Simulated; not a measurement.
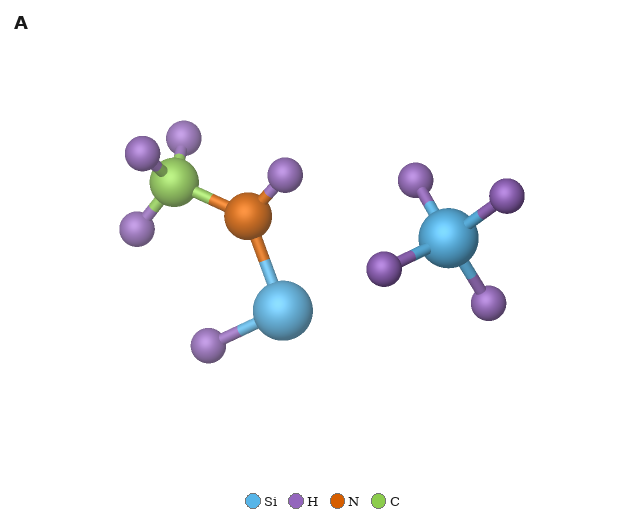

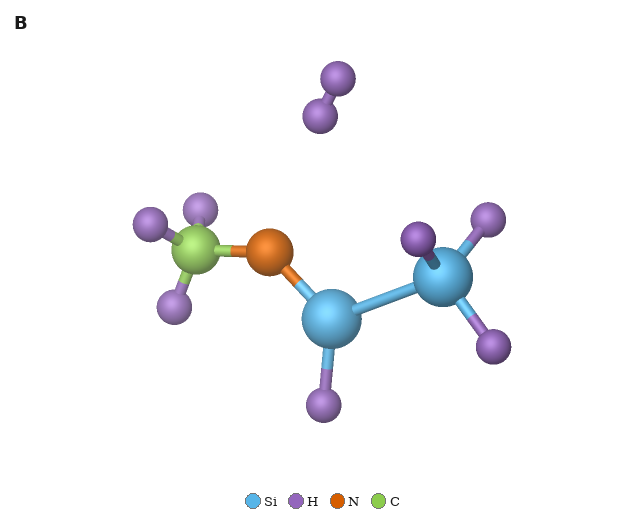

2 stationary structures of one formula. Geometries: PBE0-D4/def2-TZVP. Electronic energies: CCSD(T)/CBS (MP2 limit from def2-TZVPP and def2-QZVPP plus CCSD(T) − MP2), without zero-point energy. Each is one conformer, not always the lowest.

### Which structure is the most stable?

A is lowest (a minimum); B lies 84.9 kJ/mol above it (a saddle point of order 1).
